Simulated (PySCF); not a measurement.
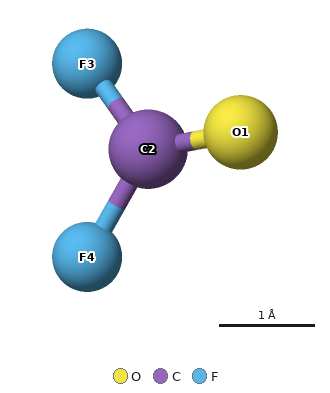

Fig. 1: The starting structure (ball-and-stick view, seen at a tilt; atoms are numbered from 1 in the order of the input). Bond lengths as drawn: C–F 1.31 Å and C–O 1.17 Å.

**CF$_{2}$O: geometry relaxation**

- system: CF$_{2}$O
- method: B3LYP/6-31G*, RKS (PySCF 2.14.0)

The geometry comes from this level: PBE0-D4/def2-TZVP symmetrised. Figures and captions count atoms from 1; the log counts them from 0 in places.

## Input file (run.py)
```python
from pyscf import gto, dft, symm
from pyscf.hessian import thermo
from pyscf.geomopt.geometric_solver import kernel as optimise

molecule = gto.M(
    atom='O -1.308838 -0.165783 0.162109; C -0.158008 -0.020013 0.019569; F 0.779312 -0.835053 0.432869; F 0.422812 0.987317 -0.581761',
    charge=0,
    spin=0,
    basis='6-31g*',
    max_memory=1860,
    verbose=3,
)

mf = dft.RKS(molecule)
mf.xc = 'b3lyp'
mf.grids.level = 4
mf.conv_tol = 1e-10
converged, mol_eq = optimise(mf, maxsteps=80)
print('converged:', converged)
print(mol_eq.tostring())

mf.reset(mol_eq)
molecule = mol_eq
mf.kernel()
e_final = mf.e_tot
print('Final energy', e_final)
hess = mf.Hessian().kernel()
modes = thermo.harmonic_analysis(molecule, hess)
thermo.dump_normal_mode(molecule, modes)
symm.geom.TOLERANCE = 1e-3  # for the symmetry number
th = thermo.thermo(mf, modes['freq_au'], 298.15, 101325)
thermo.dump_thermo(molecule, th)
```

Run as:
```bash
OMP_NUM_THREADS=1 python run.py
```

## Log
```
#|     Arguments passed to driver run_optimizer():      |#
customengine              <pyscf.geomopt.geometric_solver.PySCFEngine object>
maxiter                   80
----------------------------------------------------------
Custom engine selected.
Bonds will be generated from interatomic distances less than 1.20 times sum of covalent radii
12 internal coordinates being used (instead of 12 Cartesians)
Internal coordinate system (atoms numbered from 1):
Distance 1-2
Distance 2-3
Distance 2-4
Angle 1-2-4
Angle 3-2-4
Out-of-Plane 2-1-3-4
Translation-X 1-4
Translation-Y 1-4
Translation-Z 1-4
Rotation-A 1-4
Rotation-B 1-4
Rotation-C 1-4
<class 'geometric.internal.Distance'> : 3
<class 'geometric.internal.Angle'> : 2
<class 'geometric.internal.OutOfPlane'> : 1
<class 'geometric.internal.TranslationX'> : 1
<class 'geometric.internal.TranslationY'> : 1
<class 'geometric.internal.TranslationZ'> : 1
<class 'geometric.internal.RotationA'> : 1
<class 'geometric.internal.RotationB'> : 1
<class 'geometric.internal.RotationC'> : 1
> ===== Optimization Info: ====
> Job type: Energy minimization
> Maximum number of optimization cycles: 80
> Initial / maximum trust radius (Angstrom): 0.100 / 0.300
> Convergence Criteria:
> Will converge when all 5 criteria are reached:
>  |Delta-E| < 1.00e-06
>  RMS-Grad  < 3.00e-04
>  Max-Grad  < 4.50e-04
>  RMS-Disp  < 1.20e-03
>  Max-Disp  < 1.80e-03
> === End Optimization Info ===

Geometry optimization cycle 1
Cartesian coordinates (Angstrom)
 Atom        New coordinates             dX        dY        dZ
   O  -1.308838  -0.165783   0.162109    0.000000  0.000000  0.000000
   C  -0.158008  -0.020013   0.019569    0.000000  0.000000  0.000000
   F   0.779312  -0.835053   0.432869    0.000000  0.000000  0.000000
   F   0.422812   0.987317  -0.581761    0.000000  0.000000  0.000000

WARN: Mole.unit (angstrom) is changed to Bohr

converged SCF energy = -313.003215132309
--------------- RKS_Scanner gradients ---------------
         x                y                z
0 O     0.0270225192     0.0034238628    -0.0033483367
1 C    -0.0109056602    -0.0013781613     0.0013489336
2 F    -0.0100895594     0.0093398388    -0.0047707754
3 F    -0.0060311413    -0.0113852949     0.0067574953
----------------------------------------------
cycle 1: E = -313.003215132  dE = -313.003  norm(grad) = 0.0360452
Step    0 : Gradient = 1.802e-02/2.744e-02 (rms/max) Energy = -313.0032151323
Hessian Eigenvalues: 4.50000e-02 5.00000e-02 5.00000e-02 ... 6.47347e-01 6.47360e-01 1.22235e+00

Geometry optimization cycle 2
Cartesian coordinates (Angstrom)
 Atom        New coordinates             dX        dY        dZ
   O  -1.319598  -0.168246   0.164131   -0.010760 -0.002463  0.002022
   C  -0.157397  -0.019305   0.019236    0.000611  0.000708 -0.000333
   F   0.785699  -0.844137   0.437768    0.006387 -0.009084  0.004899
   F   0.426737   0.998146  -0.587812    0.003925  0.010829 -0.006051
converged SCF energy = -313.003872590499
--------------- RKS_Scanner gradients ---------------
         x                y                z
0 O     0.0010576716    -0.0003353242     0.0001405179
1 C     0.0013192930     0.0006340613    -0.0004437656
2 F    -0.0015506249     0.0001485400     0.0000015140
3 F    -0.0008308922    -0.0004462826     0.0002895546
----------------------------------------------
cycle 2: E = -313.00387259  dE = -0.000657458  norm(grad) = 0.00264391
Step    1 : Displace = 1.053e-02/1.306e-02 (rms/max) Trust = 1.000e-01 (=) Grad = 1.322e-03/1.558e-03 (rms/max) E (change) = -313.0038725905 (-6.575e-04) Quality = 1.031
Hessian Eigenvalues: 4.50000e-02 4.99994e-02 5.00000e-02 ... 6.19474e-01 6.47974e-01 1.21115e+00

Geometry optimization cycle 3
Cartesian coordinates (Angstrom)
 Atom        New coordinates             dX        dY        dZ
   O  -1.323987  -0.164493   0.162233   -0.004389  0.003754 -0.001898
   C  -0.159648  -0.022416   0.021383   -0.002251 -0.003111  0.002147
   F   0.792068  -0.841494   0.435947    0.006370  0.002643 -0.001820
   F   0.427214   0.994816  -0.585686    0.000477 -0.003330  0.002126
converged SCF energy = -313.003855886883
--------------- RKS_Scanner gradients ---------------
         x                y                z
0 O    -0.0017355829     0.0013967829    -0.0007257599
1 C     0.0003503932    -0.0014189191     0.0008456082
2 F     0.0015872966     0.0009379937    -0.0006346911
3 F    -0.0002059354    -0.0009161222     0.0005010636
----------------------------------------------
cycle 3: E = -313.003855887  dE = 1.67036e-05  norm(grad) = 0.00364363
Step    2 : Displace = 5.543e-03/7.049e-03 (rms/max) Trust = 1.414e-01 (+) Grad = 1.822e-03/2.343e-03 (rms/max) E (change) = -313.0038558869 (+1.670e-05) Quality = -0.888
Hessian Eigenvalues: 4.50084e-02 4.99852e-02 5.00000e-02 ... 6.28612e-01 8.46321e-01 1.25404e+00

Geometry optimization cycle 4
Cartesian coordinates (Angstrom)
 Atom        New coordinates             dX        dY        dZ
   O  -1.322171  -0.166823   0.163479    0.001816 -0.002331  0.001246
   C  -0.158956  -0.020768   0.020387    0.000691  0.001648 -0.000997
   F   0.789129  -0.842825   0.436875   -0.002939 -0.001332  0.000928
   F   0.427659   0.996831  -0.586817    0.000445  0.002015 -0.001130
converged SCF energy = -313.003879031688
--------------- RKS_Scanner gradients ---------------
         x                y                z
0 O    -0.0006102692     0.0003474281    -0.0001812973
1 C     0.0002567686    -0.0004213795     0.0002641022
2 F     0.0003733424     0.0003060683    -0.0002057761
3 F    -0.0000240433    -0.0002318001     0.0001101019
----------------------------------------------
cycle 4: E = -313.003879032  dE = -2.31448e-05  norm(grad) = 0.00108678
Step    3 : Displace = 2.796e-03/3.364e-03 (rms/max) Trust = 2.771e-03 (-) Grad = 5.434e-04/7.253e-04 (rms/max) E (change) = -313.0038790317 (-2.314e-05) Quality = 1.006
Hessian Eigenvalues: 4.50060e-02 4.99844e-02 5.00000e-02 ... 6.28344e-01 8.58888e-01 1.21237e+00

Geometry optimization cycle 5
Cartesian coordinates (Angstrom)
 Atom        New coordinates             dX        dY        dZ
   O  -1.321355  -0.167667   0.164110    0.000816 -0.000843  0.000631
   C  -0.158664  -0.020313   0.019888    0.000292  0.000455 -0.000498
   F   0.788170  -0.843345   0.437401   -0.000959 -0.000520  0.000526
   F   0.427698   0.997716  -0.586929    0.000039  0.000886 -0.000113
converged SCF energy = -313.003880865901
--------------- RKS_Scanner gradients ---------------
         x                y                z
0 O    -0.0000222487     0.0000324856     0.0000436531
1 C     0.0000655521    -0.0001085605    -0.0000970562
2 F    -0.0000414971     0.0000454543     0.0000222530
3 F    -0.0000060594     0.0000311296     0.0000184707
----------------------------------------------
cycle 5: E = -313.003880866  dE = -1.83421e-06  norm(grad) = 0.00018598
Step    4 : Displace = 1.055e-03/1.274e-03 (rms/max) Trust = 3.919e-03 (+) Grad = 9.299e-05/1.597e-04 (rms/max) E (change) = -313.0038808659 (-1.834e-06) Quality = 0.972
Hessian Eigenvalues: 4.70577e-02 4.99133e-02 5.00000e-02 ... 6.16414e-01 8.64023e-01 1.20303e+00

Geometry optimization cycle 6
Cartesian coordinates (Angstrom)
 Atom        New coordinates             dX        dY        dZ
   O  -1.321244  -0.168138   0.163854    0.000112 -0.000471 -0.000256
   C  -0.158557  -0.019617   0.021073    0.000108  0.000696  0.001185
   F   0.788154  -0.843577   0.437179   -0.000016 -0.000231 -0.000222
   F   0.427692   0.997699  -0.587049   -0.000006 -0.000017 -0.000120
converged SCF energy = -313.003880174276
--------------- RKS_Scanner gradients ---------------
         x                y                z
0 O     0.0000414361    -0.0001493539    -0.0001705840
1 C     0.0000325734     0.0003001928     0.0004627033
2 F    -0.0000770271    -0.0001004762    -0.0001306027
3 F    -0.0000013489    -0.0000496446    -0.0001738347
----------------------------------------------
cycle 6: E = -313.003880174  dE = 6.91625e-07  norm(grad) = 0.000651279
Step    5 : Displace = 7.367e-04/1.261e-03 (rms/max) Trust = 5.543e-03 (+) Grad = 3.256e-04/5.525e-04 (rms/max) E (change) = -313.0038801743 (+6.916e-07) Quality = -3.184
Not rejecting step - energy change meets convergence criteria
Hessian Eigenvalues: 4.88795e-02 5.00000e-02 5.00000e-02 ... 6.14864e-01 8.73192e-01 1.20386e+00

Geometry optimization cycle 7
Cartesian coordinates (Angstrom)
 Atom        New coordinates             dX        dY        dZ
   O  -1.321302  -0.167944   0.164037   -0.000058  0.000194  0.000183
   C  -0.158607  -0.019983   0.020583   -0.000051 -0.000366 -0.000490
   F   0.788284  -0.843432   0.437312    0.000131  0.000145  0.000133
   F   0.427690   0.997723  -0.586818   -0.000002  0.000024  0.000231
converged SCF energy = -313.003880804112
--------------- RKS_Scanner gradients ---------------
         x                y                z
0 O    -0.0000053508    -0.0000467838    -0.0000712890
1 C     0.0000235692     0.0001004358     0.0001865489
2 F    -0.0000229671    -0.0000285485    -0.0000570053
3 F     0.0000004668    -0.0000244898    -0.0000707987
----------------------------------------------
cycle 7: E = -313.003880804  dE = -6.29836e-07  norm(grad) = 0.000250893
```

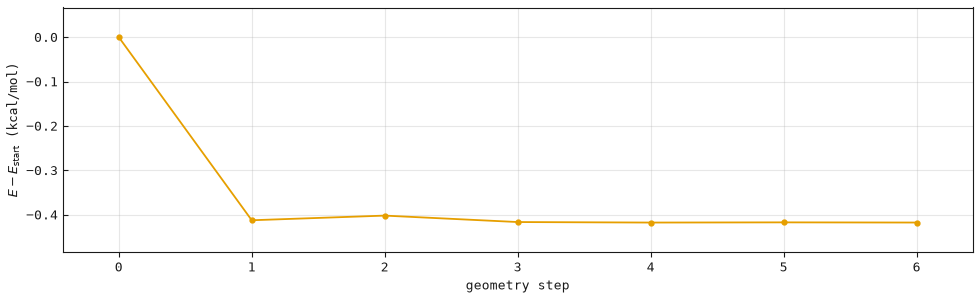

Fig. 2: Progress of the relaxation, step by step (steps are counted from 0). After 6 geometry steps the energy has fallen by 0.42 kcal/mol. Largest force component: 1.4 eV/Å at the start, 0.0096 eV/Å at the end. The largest moves after the best rigid fit, 0.013 Å, are those of O1, F3 and F4. Largest moves by element: O 0.013 Å, F 0.013 Å, C 0.001 Å. Distances before and after: C2–F3 1.309 → 1.322 Å, O1–C2 1.169 → 1.181 Å. (Atoms are counted from 1 in the order of the input.)

```
Step    6 : Displace = 3.740e-04/6.245e-04 (rms/max) Trust = 3.684e-04 (-) Grad = 1.254e-04/2.132e-04 (rms/max) E (change) = -313.0038808041 (-6.298e-07) Quality = 1.002
Hessian Eigenvalues: 4.88795e-02 5.00000e-02 5.00000e-02 ... 6.14864e-01 8.73192e-01 1.20386e+00
Converged! =D

converged: True
O          -1.32130171       -0.16794398        0.16403673
C          -0.15860744       -0.01998297        0.02058302
F           0.78828430       -0.84343176        0.43731176
F           0.42769046        0.99772322       -0.58681836
converged SCF energy = -313.003880804124
Final energy -313.0038808041244
Mode                                 0                   1                   2
Irrep
Freq [cm^-1]                      570.5948            613.0114            765.2960
Reduced mass [au]                  17.6853             17.0492             12.7531
Force const [Dyne/A]                3.3925              3.7748              4.4007
Char temp [K]                     820.9589            881.9869           1101.0905
Normal mode                   x     y     z       x     y     z       x     y     z
       0   O                -0.09 -0.01  0.01    0.03 -0.14  0.08    0.00  0.04  0.07
       1   C                -0.08 -0.01  0.01   -0.01  0.06 -0.03   -0.01 -0.13 -0.23
       2   F                 0.04  0.12 -0.07   -0.11  0.03 -0.01    0.00  0.02  0.04
       3   F                 0.09 -0.10  0.05    0.10  0.05 -0.03    0.00  0.02  0.04
Mode                                 3                   4                   5
Irrep
Freq [cm^-1]                      977.8223           1283.4349           1994.0233
Reduced mass [au]                  17.2500             13.1995             13.1721
Force const [Dyne/A]                9.7176             12.8101             30.8579
Char temp [K]                    1406.8685           1846.5771           2868.9555
Normal mode                   x     y     z       x     y     z       x     y     z
       0   O                 0.13  0.02 -0.02   -0.00  0.02 -0.01   -0.14 -0.02  0.02
       1   C                 0.08  0.01 -0.01    0.04 -0.22  0.12    0.23  0.03 -0.03
       2   F                -0.10  0.08 -0.04   -0.05  0.05 -0.03   -0.01  0.01 -0.00
       3   F                -0.06 -0.10  0.06    0.03  0.06 -0.04   -0.01 -0.01  0.01
temperature 298.1500 [K]
pressure 101325.00 [Pa]
Rotational constants [GHz] 11.64489 11.58878 5.80838
Symmetry number 1
Zero-point energy (ZPE) 0.01413 [Eh]   37109.253 [J/mol]
                           tot       elec      trans        rot        vib
Entropy [J/mol/K]       264.901      0.000    160.999     98.458      5.445
Cv [J/mol/K]             39.083      0.000     12.472     12.472     14.140
Cp [J/mol/K]             47.398      0.000     20.786     12.472     14.140
Internal energy [J/mol]                      3718.434   3718.434  38347.307
Internal energy [Eh]   -312.98644  -313.00388
Enthalpy [J/mol]                             6197.391   3718.434  38347.307
Enthalpy [Eh]          -312.98550
Gibbs free energy [J/mol]                  -41804.516 -25636.680  36723.972
Gibbs free energy [Eh] -313.01558
```

## Trajectory as extended XYZ (Å, eV, eV/Å), 7 frames, from step=0 to step=6
```
4
Properties=species:S:1:pos:R:3:forces:R:3 step=0 energy=-8517.25138
O    -1.3088   -0.1658    0.1621   -1.3896  -0.1761   0.1722
C    -0.1580   -0.0200    0.0196    0.5608   0.0709  -0.0694
F     0.7793   -0.8351    0.4329    0.5188  -0.4803   0.2453
F     0.4228    0.9873   -0.5818    0.3101   0.5855  -0.3475
4
Properties=species:S:1:pos:R:3:forces:R:3 step=1 energy=-8517.26927
O    -1.3196   -0.1682    0.1641   -0.0544   0.0172  -0.0072
C    -0.1574   -0.0193    0.0192   -0.0678  -0.0326   0.0228
F     0.7857   -0.8441    0.4378    0.0797  -0.0076  -0.0001
F     0.4267    0.9981   -0.5878    0.0427   0.0229  -0.0149
4
Properties=species:S:1:pos:R:3:forces:R:3 step=2 energy=-8517.26882
O    -1.3240   -0.1645    0.1622    0.0892  -0.0718   0.0373
C    -0.1596   -0.0224    0.0214   -0.0180   0.0730  -0.0435
F     0.7921   -0.8415    0.4359   -0.0816  -0.0482   0.0326
F     0.4272    0.9948   -0.5857    0.0106   0.0471  -0.0258
4
Properties=species:S:1:pos:R:3:forces:R:3 step=3 energy=-8517.26945
O    -1.3222   -0.1668    0.1635    0.0314  -0.0179   0.0093
C    -0.1590   -0.0208    0.0204   -0.0132   0.0217  -0.0136
F     0.7891   -0.8428    0.4369   -0.0192  -0.0157   0.0106
F     0.4277    0.9968   -0.5868    0.0012   0.0119  -0.0057
4
Properties=species:S:1:pos:R:3:forces:R:3 step=4 energy=-8517.26950
O    -1.3214   -0.1677    0.1641    0.0011  -0.0017  -0.0022
C    -0.1587   -0.0203    0.0199   -0.0034   0.0056   0.0050
F     0.7882   -0.8433    0.4374    0.0021  -0.0023  -0.0011
F     0.4277    0.9977   -0.5869    0.0003  -0.0016  -0.0009
4
Properties=species:S:1:pos:R:3:forces:R:3 step=5 energy=-8517.26948
O    -1.3212   -0.1681    0.1639   -0.0021   0.0077   0.0088
C    -0.1586   -0.0196    0.0211   -0.0017  -0.0154  -0.0238
F     0.7882   -0.8436    0.4372    0.0040   0.0052   0.0067
F     0.4277    0.9977   -0.5870    0.0001   0.0026   0.0089
4
Properties=species:S:1:pos:R:3:forces:R:3 step=6 energy=-8517.26950
O    -1.3213   -0.1679    0.1640    0.0003   0.0024   0.0037
C    -0.1586   -0.0200    0.0206   -0.0012  -0.0052  -0.0096
F     0.7883   -0.8434    0.4373    0.0012   0.0015   0.0029
F     0.4277    0.9977   -0.5868    0.0000   0.0013   0.0036
```

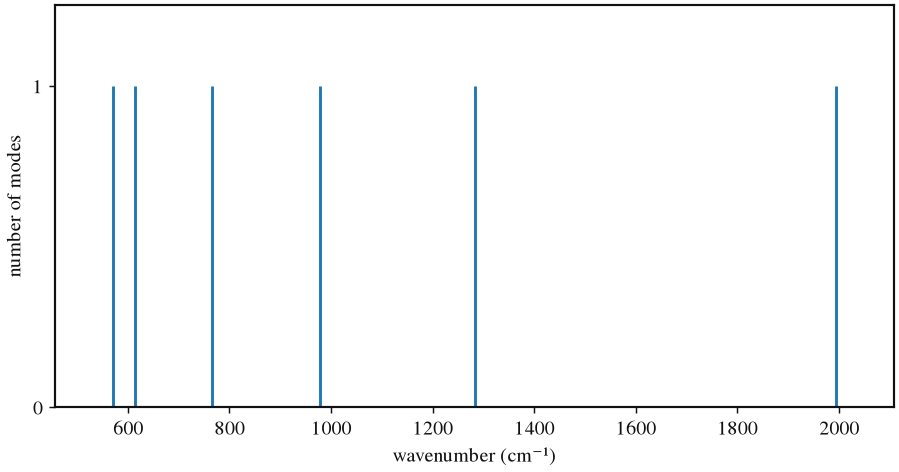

Fig. 3: Harmonic vibrational wavenumbers from the force constants; neighbouring modes closer than 6 cm⁻¹ are counted in one stick. 6 modes from 571 to 1994 cm⁻¹, none imaginary.

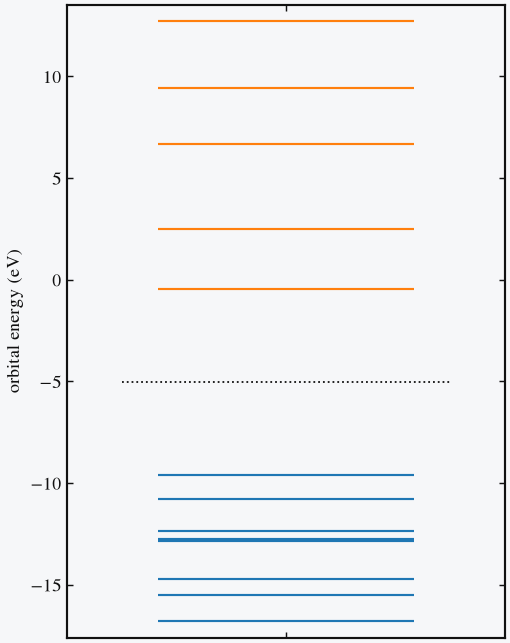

Fig. 4: Orbital energies near the frontier; the dotted line parts filled from empty levels, and levels within 0.02 eV of each other stand side by side. Highest filled −9.60 eV, lowest empty −0.48 eV, 9.12 eV apart.

## Key numbers

| quantity | value |
| --- | --- |
| outcome | converged |
| total energy | −313.003881 hartree |
| basis functions | 56 |
| HOMO | −9.60 eV |
| LUMO | −0.48 eV |
| zero-point energy | 0.014134 hartree |
| dipole moment | 1.15 D |
| wavenumbers, lowest and highest | 571 and 1994 cm⁻¹ |
| hardware | 1 thread of Arm Neoverse V2, 24 GiB of memory available, shared host |
| wall time | 69 s |
| peak memory | 0.8 GiB |
